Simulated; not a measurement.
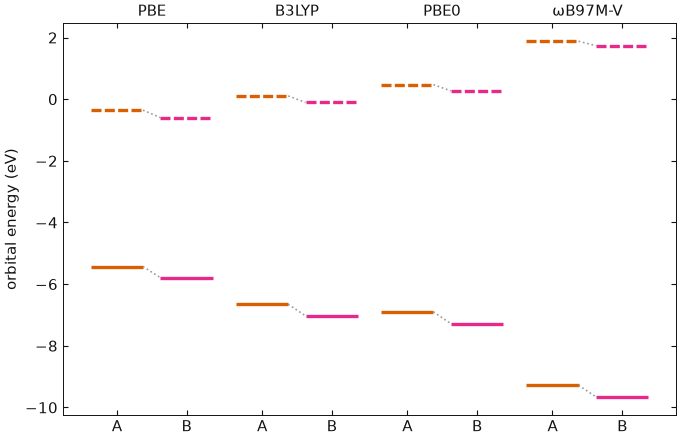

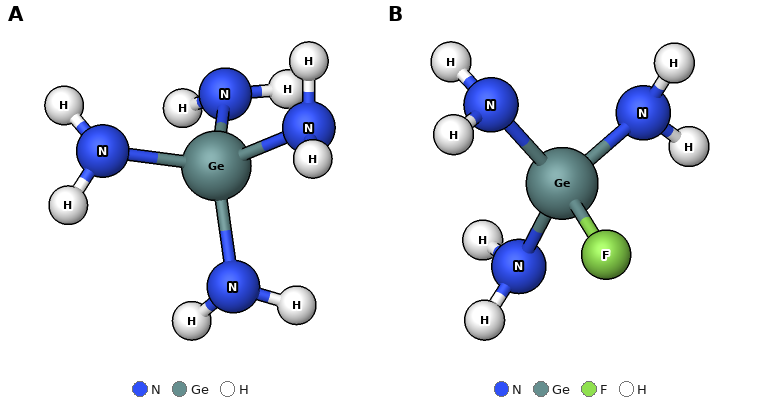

One change: A, GeN₄H₈ (SMILES [NH2][Ge]([NH2])([NH2])[NH2]), becomes B, GeN₃H₆F (SMILES [NH2][Ge]([NH2])([NH2])[F]). NH₂ on Ge is replaced by F. HOMO (solid) and LUMO (dashed) computed in def2-TZVPP at PBE0-D4/def2-TZVP geometries, both minima by their frequencies, gas phase. Empty levels above zero depend strongly on the basis.

### What does the change do to HOMO and LUMO?

PBE: the HOMO falls by 0.36 eV, the LUMO falls by 0.24 eV, and the separation goes from 5.07 to 5.19 eV. B3LYP: the HOMO falls by 0.38 eV, the LUMO falls by 0.21 eV, and the separation goes from 6.76 to 6.92 eV. PBE0: the HOMO falls by 0.38 eV, the LUMO falls by 0.20 eV, and the separation goes from 7.37 to 7.55 eV. ωB97M-V: the HOMO falls by 0.38 eV, the LUMO falls by 0.15 eV, and the separation goes from 11.16 to 11.39 eV.

### Do the functionals agree on the effect?

They agree on the direction for both levels; the HOMO shift lies between −0.38 and −0.36 eV and the LUMO shift between −0.24 and −0.15 eV, while the separations themselves differ by up to 6.2 eV between functionals.
